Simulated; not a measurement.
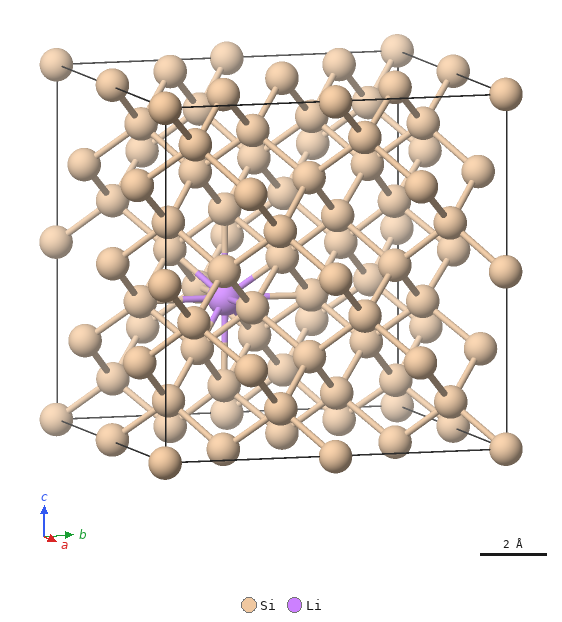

*The structure as given in the input (ball-and-stick view of the cell of the calculation, seen slightly off an axis). An atom can appear more than once, as a periodic image.*

Near neighbours in the periodic cell (some may lie outside the picture): Si has 4 Si at 2.29 to 2.43 Å; Si has 1 Li at 2.33 to 2.74 Å and 4 Si at 2.29 to 2.40 Å; Li has 10 Si at 2.33 to 2.74 Å.

# Run report: LiSi64, geometry relaxation (part 1 of 2)

LiSi64 (defect cell, 65 atoms in the cell), computed with DFT, PBEsol, PAW, plane waves.

**The input**
```yaml
crystal:
  lattice:
    - [10.865579, 0.000000, 0.000000]
    - [0.000000, 10.865579, 0.000000]
    - [0.000000, 0.000000, 10.865579]
  atoms:
    - { symbol: Si, position: [0.999434, 0.997909, 0.999341] }
    - { symbol: Si, position: [0.997777, 0.997539, 0.499239] }
    - { symbol: Si, position: [0.000261, 0.497634, 0.998013] }
    - { symbol: Si, position: [0.000021, 0.498909, 0.498163] }
    - { symbol: Si, position: [0.497576, 0.003433, 0.002737] }
    - { symbol: Si, position: [0.499361, 0.003820, 0.499630] }
    - { symbol: Si, position: [0.495443, 0.501496, 0.002444] }
    - { symbol: Si, position: [0.496156, 0.502093, 0.498394], spin: 0.091 }
    - { symbol: Si, position: [0.125989, 0.123414, 0.124638] }
    - { symbol: Si, position: [0.127036, 0.122124, 0.627017] }
    - { symbol: Si, position: [0.124697, 0.623471, 0.129771] }
    - { symbol: Si, position: [0.125960, 0.624799, 0.627677] }
    - { symbol: Si, position: [0.624608, 0.127452, 0.124091] }
    - { symbol: Si, position: [0.622972, 0.127587, 0.626299] }
    - { symbol: Si, position: [0.624053, 0.621191, 0.126290] }
    - { symbol: Si, position: [0.626474, 0.623083, 0.626912] }
    - { symbol: Si, position: [0.249662, 0.252055, 0.000972] }
    - { symbol: Si, position: [0.250738, 0.250786, 0.499589], spin: 0.091 }
    - { symbol: Si, position: [0.245844, 0.748943, 0.000754] }
    - { symbol: Si, position: [0.249131, 0.752772, 0.500328] }
    - { symbol: Si, position: [0.750052, 0.248289, 0.997661] }
    - { symbol: Si, position: [0.749786, 0.250763, 0.499209] }
    - { symbol: Si, position: [0.749483, 0.752339, 0.998092] }
    - { symbol: Si, position: [0.750110, 0.751406, 0.496851] }
    - { symbol: Si, position: [0.375129, 0.370123, 0.126675], spin: 0.091 }
    - { symbol: Si, position: [0.376665, 0.371079, 0.624231], spin: 0.091 }
    - { symbol: Si, position: [0.378305, 0.873009, 0.122268] }
    - { symbol: Si, position: [0.370766, 0.871279, 0.626254] }
    - { symbol: Si, position: [0.874955, 0.377174, 0.122129] }
    - { symbol: Si, position: [0.877430, 0.374882, 0.622753] }
    - { symbol: Si, position: [0.873779, 0.876229, 0.121949] }
    - { symbol: Si, position: [0.873876, 0.874671, 0.626618] }
    - { symbol: Si, position: [0.253111, 0.001208, 0.252714] }
    - { symbol: Si, position: [0.251544, 0.999126, 0.748731] }
    - { symbol: Si, position: [0.249782, 0.499492, 0.248777], spin: 0.091 }
    - { symbol: Si, position: [0.251410, 0.497023, 0.748500] }
    - { symbol: Si, position: [0.751615, 0.002432, 0.251764] }
    - { symbol: Si, position: [0.747165, 0.997000, 0.751028] }
    - { symbol: Si, position: [0.747584, 0.501969, 0.248806] }
    - { symbol: Si, position: [0.746336, 0.501094, 0.753258] }
    - { symbol: Si, position: [0.377403, 0.123648, 0.373353], spin: 0.091 }
    - { symbol: Si, position: [0.376778, 0.126060, 0.873809] }
    - { symbol: Si, position: [0.377409, 0.625959, 0.372189], spin: 0.091 }
    - { symbol: Si, position: [0.374275, 0.627732, 0.875189] }
    - { symbol: Si, position: [0.872860, 0.122985, 0.374251] }
    - { symbol: Si, position: [0.872582, 0.127162, 0.875894] }
    - { symbol: Si, position: [0.878022, 0.623187, 0.374446] }
    - { symbol: Si, position: [0.876082, 0.623363, 0.877435] }
    - { symbol: Si, position: [0.000220, 0.250609, 0.250379] }
    - { symbol: Si, position: [0.000735, 0.248796, 0.747027] }
    - { symbol: Si, position: [0.000970, 0.746699, 0.252450] }
    - { symbol: Si, position: [0.998691, 0.750229, 0.748360] }
    - { symbol: Si, position: [0.501881, 0.251235, 0.251549], spin: 0.091 }
    - { symbol: Si, position: [0.498699, 0.246008, 0.749069] }
    - { symbol: Si, position: [0.498347, 0.748179, 0.250839] }
    - { symbol: Si, position: [0.502732, 0.750101, 0.751131] }
    - { symbol: Si, position: [0.126707, 0.373881, 0.374067], spin: 0.091 }
    - { symbol: Si, position: [0.123507, 0.378046, 0.874837] }
    - { symbol: Si, position: [0.124442, 0.877617, 0.374639] }
    - { symbol: Si, position: [0.127290, 0.872329, 0.874150] }
    - { symbol: Si, position: [0.623347, 0.374485, 0.376244], spin: 0.091 }
    - { symbol: Si, position: [0.626297, 0.374385, 0.876236] }
    - { symbol: Si, position: [0.625532, 0.873158, 0.375115] }
    - { symbol: Si, position: [0.624066, 0.875100, 0.876693] }
    - { symbol: Li, position: [0.372796, 0.374254, 0.374263], spin: 0.091 }
  symmetry: { detect: false }
kpoints:
  mp_grid: { grid: [1, 1, 1], shift: [0.25, 0.25, 0.25] }
hamiltonian:
  xc: pbesol
magnetization:
  spin_polarized: true
scf:
  occupations: { method: fermi_dirac, width: 0.01 }
relax:
  f_tol: 0.03
  max_steps: 80
  escape_saddle: false
  adjacent_minimum: "off"
output:
  forces: true
  eigenvalues: true
  populations: true
```

Machine: 1 × NVIDIA H100 80GB HBM3, 4 threads of AMD EPYC, 45 GiB of memory available, shared host.

Run as:
```bash
dft run in.yaml --threads 4 --pin off --max-ram 42750MiB --runs-dir r --events-out ev --progress --plain --backend cuda --devices 0, --max-vram 37GiB
```

**Output**
```
Pseudopotentials: kind: paw
Functional definition: PBEsol
  exchange = pbesol_x
  correlation = pbesol_c
Crystal: 65 atoms, lattice volume = 1282.799 Å³
Basis set: ecut = 420 eV, 25173 PW (Γ), exchange–correlation on 150×150×150 points (8 copies of the dense FFT grid, shifted against one another)
Bands: 196, of which v1, the nominal top of the filled ones, is band 130 counted from 1 (129 counted from 0)
Symmetry: 1 space group operations
k-points: 1
Non-local potential: Si, projectors of the file, l = 0: 2, l = 1: 2, l = 2: 2
Non-local potential: Li, projectors of the file, l = 0: 3, l = 1: 2, l = 2: 1
PAW form: soft (Blöchl's): semilocal exchange-correlation on the pseudo side does not see the compensation charge
PAW frozen core: Si, regenerated for the run's functional, and the local potential with it (the file was generated under x = pbe(κ = 0.804, μ = 0.2195149727645171), c = pbe(β = 0.06672455060314922))
PAW one-centre angular grid: Si, 110 points (default); XC on 64 Gauss nodes
PAW one-centre angular grid: Li, 110 points (default); XC on 64 Gauss nodes
Initial density: superposition of atomic densities (chi_scale 0.1, normalization cell, long waves kept (reshape's long-wave potential 0.09 eV rms))
Starting moments: Σ|m| = 1.001 μB on 11 of 65 sites
Initial wavefunctions: pseudopotential atomic-orbital guess
Functional: x = pbesol(κ = 0.804, μ = 0.12345679012345678), c = pbesol(β = 0.046)
SCF iter   1: F=—  HF=-39985.080849 eV  |F-HF|=—  |Δ(HF+E_count)|=         —  Δρ=2.30e-2 (↑2.27e-2 ↓2.30e-2)  dr2=2.88e1  dr2_m=2.25e-2  M=0.568 μB ∫|m|=0.607 μB  β_m=0.30  ethr=3.10e-3  ⟨swp⟩=6.0  Hψ=1810  notcnv=0  defer=76
preconditioner: auto → Resta (q_TF=auto, 2.090 Å⁻¹)  ε∞=5.3  [insulator: Δε(μ)=0.026 eV  Ē_g=7.990 eV  σ=0.010 eV  W_gap=0.57  n_scr=202 (ndim 8)  ℏωp=16.6 eV  f_vac=0.000  D(μ)=34.16/eV (n_scr^D=250)  ε∞_Penn≈5.3]
spin=Collinear: Resta preconditioning applied to the charge; magnetization (m = ρ↑ − ρ↓) channel mixes plain (no charge-response kernel on spin).
SCF iter   2: F=—  HF=-39981.343324 eV  |F-HF|=—  |Δ(HF+E_count)|=    3.74e0  Δρ=1.70e-2 (↑1.68e-2 ↓1.70e-2)  dr2=1.48e1  dr2_m=1.18e-2  M=0.581 μB ∫|m|=0.615 μB  β_m=0.30  ethr=3.10e-3  ⟨swp⟩=1.0  Hψ=452  notcnv=0  defer=93
SCF iter   3: F=—  HF=-39977.346275 eV  |F-HF|=—  |Δ(HF+E_count)|=    4.00e0  Δρ=2.72e-3 (↑2.72e-3 ↓2.65e-3)  dr2=8.81e-1  dr2_m=6.44e-3  M=0.575 μB ∫|m|=0.598 μB  β_m=0.30  ethr=3.10e-3  ⟨swp⟩=3.0  Hψ=469  notcnv=0  defer=93
SCF iter   4: F=—  HF=-39977.252873 eV  |F-HF|=—  |Δ(HF+E_count)|=   9.34e-2  Δρ=1.17e-3 (↑1.10e-3 ↓1.17e-3)  dr2=6.79e-2  dr2_m=3.25e-3  M=0.655 μB ∫|m|=0.677 μB  β_m=0.30  ethr=3.40e-4  ⟨swp⟩=2.0  Hψ=460  notcnv=0  defer=120
SCF iter   5: F=—  HF=-39977.268429 eV  |F-HF|=—  |Δ(HF+E_count)|=   1.56e-2  Δρ=8.95e-4 (↑8.70e-4 ↓8.95e-4)  dr2=2.84e-2  dr2_m=1.75e-3  M=0.713 μB ∫|m|=0.736 μB  β_m=0.30  ethr=2.62e-5  ⟨swp⟩=3.0  Hψ=518  notcnv=0  defer=120
SCF iter   6: F=—  HF=-39977.285077 eV  |F-HF|=—  |Δ(HF+E_count)|=   1.66e-2  Δρ=3.54e-4 (↑3.45e-4 ↓3.54e-4)  dr2=3.96e-3  dr2_m=9.78e-4  M=0.766 μB ∫|m|=0.791 μB  β_m=0.30  ethr=1.10e-5  ⟨swp⟩=3.0  Hψ=428  notcnv=0  defer=120
Mixer restart at iter 6: flushing history
spin-set hold released at iteration 6 (site moments contracting): the magnetisation degrees of freedom join the quasi-Newton model from the next iteration; the mixer history was flushed
SCF iter   7: F=—  HF=-39977.287250 eV  |F-HF|=—  |Δ(HF+E_count)|=   2.17e-3  Δρ=2.71e-4 (↑2.66e-4 ↓2.71e-4)  dr2=1.97e-3  dr2_m=5.71e-4  M=0.809 μB ∫|m|=0.838 μB  β_m=0.65  ethr=1.53e-6  ⟨swp⟩=1.0  Hψ=392  notcnv=0  defer=120
SCF iter   8: F=—  HF=-39977.290357 eV  |F-HF|=—  |Δ(HF+E_count)|=   3.11e-3  Δρ=8.17e-5 (↑8.17e-5 ↓6.94e-5)  dr2=1.57e-4  dr2_m=4.66e-5  M=0.926 μB ∫|m|=0.979 μB  β_m=0.81  ethr=7.61e-7  ⟨swp⟩=2.0  Hψ=539  notcnv=0  defer=120
SCF iter   9: F=—  HF=-39977.290738 eV  |F-HF|=—  |Δ(HF+E_count)|=   3.81e-4  Δρ=3.25e-5 (↑3.25e-5 ↓1.91e-5)  dr2=2.90e-5  dr2_m=6.04e-6  M=0.953 μB ∫|m|=1.021 μB  β_m=0.90  ethr=6.06e-8  ⟨swp⟩=2.0  Hψ=533  notcnv=0  defer=120
SCF iter  10: F=—  HF=-39977.290771 eV  |F-HF|=—  |Δ(HF+E_count)|=   3.31e-5  Δρ=1.02e-5 (↑1.02e-5 ↓5.13e-6)  dr2=4.76e-6  dr2_m=3.61e-7  M=0.960 μB ∫|m|=1.034 μB  β_m=0.95  ethr=8.69e-9  ⟨swp⟩=15.0  Hψ=2667  notcnv=0
SCF iter  11: F=-39977.290773 eV  HF=-39977.290773 eV  |F-HF|=9.34e-9  |Δ(HF+E_count)|=   1.64e-6  Δρ=4.24e-6 (↑4.24e-6 ↓1.90e-6)  dr2=8.14e-7  dr2_m=5.33e-8  M=0.960 μB ∫|m|=1.035 μB  ethr=1.84e-9  ⟨swp⟩=3.5  Hψ=1019  notcnv=0
SCF 1 converged in 11 iterations: F = -39977.290773 eV  dr2 = 8.14e-7
  greatest PAW one-centre occupation: 1.000 electrons in one spin orbital (limit 2), on the Li atom at site 64 (counted from 0), in its partial waves of l = 0
relax step   1: F+E_penalty+E_count = -39977.29077295 eV  Δ(F+E_penalty+E_count) = +0.000e0 eV  max|allowed force component| = 1.119e0 eV/Å  Δτ_max = 0.0000 Å  (11 SCF iters, dr2 threshold 2.25e-5 eV, accepted)
Initial density: handed on by an earlier stage of this run
Starting moments: Σ|m| = 1.001 μB on 11 of 65 sites; this step starts from the density that it was given
Initial wavefunctions: those handed on with the density
iter 1 solved again at ethr=8.04e-5 eV; its pass at ethr=3.10e-3 eV (dr2=2.08e-1 eV) is discarded
SCF iter   1: F=—  HF=-39978.149422 eV  |F-HF|=—  |Δ(HF+E_count)|=         —  Δρ=1.80e-3 (↑1.78e-3 ↓1.80e-3)  dr2=2.17e-1  dr2_m=3.42e-4  M=0.923 μB ∫|m|=0.980 μB  β_m=0.30  ethr=8.04e-5  ⟨swp⟩=3.0  Hψ=1297  notcnv=0  defer=117
preconditioner: auto → Kerker (q_TF=auto, 2.090 Å⁻¹)  [metal: Δε(μ)=0.021 eV  Ē_g=7.865 eV  σ=0.010 eV  W_gap=0.47  n_scr=202 (ndim 8)  ℏωp=16.6 eV  f_vac=0.000  D(μ)=49.86/eV (n_scr^D=436)]
spin=Collinear: Kerker preconditioning applied to the charge; magnetization (m = ρ↑ − ρ↓) channel mixes plain (no charge-response kernel on spin).
SCF iter   2: F=—  HF=-39978.128414 eV  |F-HF|=—  |Δ(HF+E_count)|=   2.10e-2  Δρ=1.32e-3 (↑1.31e-3 ↓1.32e-3)  dr2=1.14e-1  dr2_m=2.18e-4  M=0.925 μB ∫|m|=0.980 μB  β_m=0.65  ethr=8.04e-5  ⟨swp⟩=1.0  Hψ=275  notcnv=0  defer=117
SCF iter   3: F=—  HF=-39978.103482 eV  |F-HF|=—  |Δ(HF+E_count)|=   2.49e-2  Δρ=1.36e-4 (↑1.36e-4 ↓1.14e-4)  dr2=3.04e-3  dr2_m=1.53e-5  M=0.930 μB ∫|m|=0.978 μB  β_m=0.81  ethr=4.40e-5  ⟨swp⟩=3.5  Hψ=434  notcnv=0  defer=117
SCF iter   4: F=—  HF=-39978.103998 eV  |F-HF|=—  |Δ(HF+E_count)|=   5.17e-4  Δρ=6.35e-5 (↑6.35e-5 ↓5.43e-5)  dr2=5.33e-4  dr2_m=3.53e-6  M=0.930 μB ∫|m|=0.978 μB  β_m=0.90  ethr=1.17e-6  ⟨swp⟩=2.0  Hψ=536  notcnv=0  defer=117
SCF iter   5: F=-39978.103922 eV  HF=-39978.103937 eV  |F-HF|=1.51e-5  |Δ(HF+E_count)|=   6.15e-5  Δρ=1.70e-5 (↑1.70e-5 ↓1.52e-5)  dr2=3.16e-5  dr2_m=1.37e-7  M=0.929 μB ∫|m|=0.977 μB  ethr=3.02e-8  ⟨swp⟩=12.0  Hψ=2384  notcnv=0
SCF 2 converged in 5 iterations: F = -39978.103922 eV  dr2 = 3.16e-5
relax step   2: F+E_penalty+E_count = -39978.10392189 eV  Δ(F+E_penalty+E_count) = -8.131e-1 eV  max|allowed force component| = 2.832e-1 eV/Å  Δτ_max = 0.0970 Å  (5 SCF iters, dr2 threshold 7.82e-5 eV, accepted)
preconditioner: auto → Resta (q_TF=auto, 2.090 Å⁻¹)  ε∞=5.5  [insulator: Δε(μ)=0.024 eV  Ē_g=7.848 eV  σ=0.010 eV  W_gap=0.52  n_scr=202 (ndim 8)  ℏωp=16.6 eV  f_vac=0.000  D(μ)=47.49/eV (n_scr^D=388)  ε∞_Penn≈5.5]
spin=Collinear: Resta preconditioning applied to the charge; magnetization (m = ρ↑ − ρ↓) channel mixes plain (no charge-response kernel on spin).
relax step   3: F+E_penalty+E_count = -39978.15738026 eV  Δ(F+E_penalty+E_count) = -5.346e-2 eV  max|allowed force component| = 9.522e-2 eV/Å  Δτ_max = 0.0463 Å  (7 SCF iters, dr2 threshold 5.01e-6 eV, accepted)
preconditioner: auto → Resta (q_TF=auto, 2.090 Å⁻¹)  ε∞=5.5  [insulator: Δε(μ)=0.029 eV  Ē_g=7.846 eV  σ=0.010 eV  W_gap=0.61  n_scr=202 (ndim 8)  ℏωp=16.6 eV  f_vac=0.000  D(μ)=36.37/eV (n_scr^D=250)  ε∞_Penn≈5.5]
spin=Collinear: Resta preconditioning applied to the charge; magnetization (m = ρ↑ − ρ↓) channel mixes plain (no charge-response kernel on spin).
SCF iter   2: F=—  HF=-39978.160029 eV  |F-HF|=—  |Δ(HF+E_count)|=   9.14e-4  Δρ=3.29e-4 (↑3.18e-4 ↓3.29e-4)  dr2=4.51e-3  dr2_m=1.08e-4  M=0.949 μB ∫|m|=1.013 μB  β_m=0.65  ethr=3.60e-6  ⟨swp⟩=1.5  Hψ=453  notcnv=0  defer=114
SCF iter   3: F=—  HF=-39978.157927 eV  |F-HF|=—  |Δ(HF+E_count)|=   2.10e-3  Δρ=3.32e-5 (↑3.32e-5 ↓2.97e-5)  dr2=4.40e-5  dr2_m=1.30e-6  M=0.951 μB ∫|m|=1.019 μB  β_m=0.74  ethr=1.74e-6  ⟨swp⟩=2.0  Hψ=537  notcnv=0  defer=114
SCF iter   4: F=—  HF=-39978.158140 eV  |F-HF|=—  |Δ(HF+E_count)|=   2.13e-4  Δρ=1.05e-5 (↑1.05e-5 ↓6.90e-6)  dr2=4.67e-6  dr2_m=2.43e-7  M=0.951 μB ∫|m|=1.020 μB  β_m=0.87  ethr=1.70e-8  ⟨swp⟩=2.5  Hψ=596  notcnv=0  defer=114
SCF iter   5: F=—  HF=-39978.158141 eV  |F-HF|=—  |Δ(HF+E_count)|=   1.52e-6  Δρ=3.66e-6 (↑3.66e-6 ↓1.90e-6)  dr2=8.35e-7  dr2_m=3.29e-8  M=0.951 μB ∫|m|=1.021 μB  β_m=0.93  ethr=1.80e-9  ⟨swp⟩=2.0  Hψ=478  notcnv=0  defer=114
SCF iter   6: F=—  HF=-39978.158141 eV  |F-HF|=—  |Δ(HF+E_count)|=   1.94e-7  Δρ=1.36e-6 (↑1.36e-6 ↓6.73e-7)  dr2=1.12e-7  dr2_m=4.60e-9  M=0.951 μB ∫|m|=1.021 μB  β_m=0.97  ethr=3.22e-10  ⟨swp⟩=2.0  Hψ=472  notcnv=0  defer=114
iter 7 did not close the SCF: its close was put off for a magnetic moment that had not settled (scf_convergence_deferred on its scf_iter line)
SCF iter   7: F=-39978.158141 eV  HF=-39978.158141 eV  |F-HF|=5.24e-10  |Δ(HF+E_count)|=   3.13e-8  Δρ=3.97e-7 (↑3.97e-7 ↓2.18e-7)  dr2=7.70e-9  dr2_m=4.16e-10  M=0.951 μB ∫|m|=1.021 μB  β_m=0.98  ethr=3.86e-11  ⟨swp⟩=11.0  Hψ=1874  notcnv=0
SCF iter   8: F=-39978.158141 eV  HF=-39978.158141 eV  |F-HF|=5.68e-10  |Δ(HF+E_count)|=   4.23e-9  Δρ=1.50e-7 (↑1.50e-7 ↓7.70e-8)  dr2=1.54e-9  dr2_m=5.61e-11  M=0.951 μB ∫|m|=1.021 μB  ethr=2.97e-12  ⟨swp⟩=1.0  Hψ=939  notcnv=0
SCF 4 converged in 8 iterations: F = -39978.158141 eV  dr2 = 1.54e-9
relax step   4: F+E_penalty+E_count = -39978.15814136 eV  Δ(F+E_penalty+E_count) = -7.611e-4 eV  max|allowed force component| = 5.370e-2 eV/Å  Δτ_max = 0.0389 Å  (8 SCF iters, accepted)
SCF iter   1: F=—  HF=-39978.163187 eV  |F-HF|=—  |Δ(HF+E_count)|=         —  Δρ=2.15e-4 (↑2.11e-4 ↓2.15e-4)  dr2=1.78e-3  dr2_m=1.71e-5  M=0.945 μB ∫|m|=1.013 μB  β_m=0.30  ethr=8.46e-6  ⟨swp⟩=3.0  Hψ=761  notcnv=0  defer=114
preconditioner: auto → Resta (q_TF=auto, 2.090 Å⁻¹)  ε∞=5.5  [insulator: Δε(μ)=0.029 eV  Ē_g=7.846 eV  σ=0.010 eV  W_gap=0.62  n_scr=202 (ndim 8)  ℏωp=16.6 eV  f_vac=0.000  D(μ)=36.54/eV (n_scr^D=250)  ε∞_Penn≈5.5]
spin=Collinear: Resta preconditioning applied to the charge; magnetization (m = ρ↑ − ρ↓) channel mixes plain (no charge-response kernel on spin).
SCF iter   2: F=—  HF=-39978.163071 eV  |F-HF|=—  |Δ(HF+E_count)|=   1.16e-4  Δρ=1.58e-4 (↑1.55e-4 ↓1.58e-4)  dr2=9.24e-4  dr2_m=9.67e-6  M=0.945 μB ∫|m|=1.013 μB  β_m=0.65  ethr=6.85e-7  ⟨swp⟩=1.0  Hψ=452  notcnv=0  defer=114
SCF iter   3: F=—  HF=-39978.161762 eV  |F-HF|=—  |Δ(HF+E_count)|=   1.31e-3  Δρ=1.13e-5 (↑1.13e-5 ↓9.98e-6)  dr2=6.51e-6  dr2_m=1.39e-7  M=0.945 μB ∫|m|=1.011 μB  β_m=0.72  ethr=3.57e-7  ⟨swp⟩=2.5  Hψ=546  notcnv=0  defer=114
SCF iter   4: F=—  HF=-39978.161729 eV  |F-HF|=—  |Δ(HF+E_count)|=   3.29e-5  Δρ=4.75e-6 (↑4.75e-6 ↓3.19e-6)  dr2=1.02e-6  dr2_m=4.72e-8  M=0.945 μB ∫|m|=1.010 μB  β_m=0.86  ethr=2.51e-9  ⟨swp⟩=2.0  Hψ=409  notcnv=0  defer=114
SCF iter   5: F=—  HF=-39978.161729 eV  |F-HF|=—  |Δ(HF+E_count)|=   3.26e-7  Δρ=1.98e-6 (↑1.98e-6 ↓9.35e-7)  dr2=1.86e-7  dr2_m=1.11e-8  M=0.945 μB ∫|m|=1.010 μB  β_m=0.93  ethr=3.93e-10  ⟨swp⟩=2.0  Hψ=470  notcnv=0  defer=114
iter 6 did not close the SCF: its close was put off for a magnetic moment that had not settled (scf_convergence_deferred on its scf_iter line)
SCF iter   6: F=-39978.161730 eV  HF=-39978.161730 eV  |F-HF|=1.31e-9  |Δ(HF+E_count)|=   7.16e-8  Δρ=8.26e-7 (↑8.26e-7 ↓3.39e-7)  dr2=2.84e-8  dr2_m=2.03e-9  M=0.945 μB ∫|m|=1.010 μB  β_m=0.97  ethr=3.86e-11  ⟨swp⟩=10.0  Hψ=1730  notcnv=0
SCF iter   7: F=-39978.161730 eV  HF=-39978.161730 eV  |F-HF|=8.80e-10  |Δ(HF+E_count)|=   1.48e-8  Δρ=2.76e-7 (↑2.76e-7 ↓1.19e-7)  dr2=4.06e-9  dr2_m=2.02e-10  M=0.945 μB ∫|m|=1.010 μB  ethr=1.10e-11  ⟨swp⟩=1.0  Hψ=940  notcnv=0
SCF 5 converged in 7 iterations: F = -39978.161730 eV  dr2 = 4.06e-9
relax step   5: F+E_penalty+E_count = -39978.16172958 eV  Δ(F+E_penalty+E_count) = -3.588e-3 eV  max|allowed force component| = 4.996e-3 eV/Å  Δτ_max = 0.0114 Å  (7 SCF iters, accepted)
```

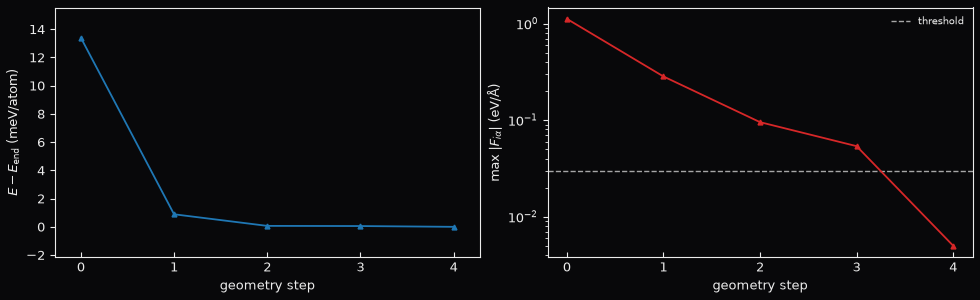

*Progress of the relaxation, step by step (the first geometry is step 0 here and step 1 in the log).*

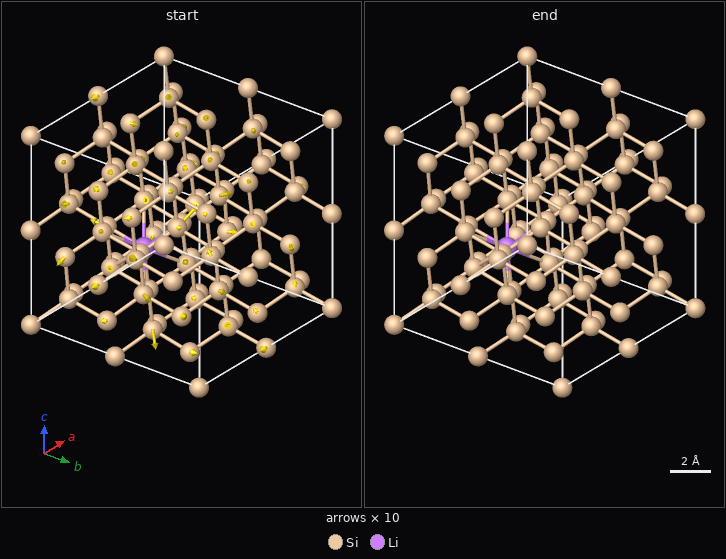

*Before (left) and after (right) the relaxation, at one scale (ball-and-stick view of the cell of the calculation, seen at an oblique angle). The yellow arrows give the displacements, magnified 10 times.*

The energy falls by 13.4 meV per atom in 4 geometry steps. The largest force component goes from 1.1 to 0.005 eV/Å. The atom that moves furthest is Si8 (0.12 Å). By element the largest moves are Si 0.12 Å, Li 0.03 Å. The cell stays as it was. Among the contacts that change: Si18–Li65 2.327 → 2.440 Å, Si8–Li65 2.355 → 2.454 Å, Si35–Li65 2.345 → 2.434 Å, Si30–Si40 2.433 → 2.350 Å. Among the angles that change: Si18–Si41–Si53 108.4° → 112.7°, Si17–Si25–Si53 112.6° → 108.3°, Si8–Si26–Si18 109.0° → 112.9°. (Atoms are counted from 1 in the order of the input.)

Time and hardware: the PBEsol relaxation behind this (65 atoms in its input) took 38 s on one NVIDIA H100 GPU, with 4 threads of AMD EPYC 7R13. The machine was shared, and the program was a development build.
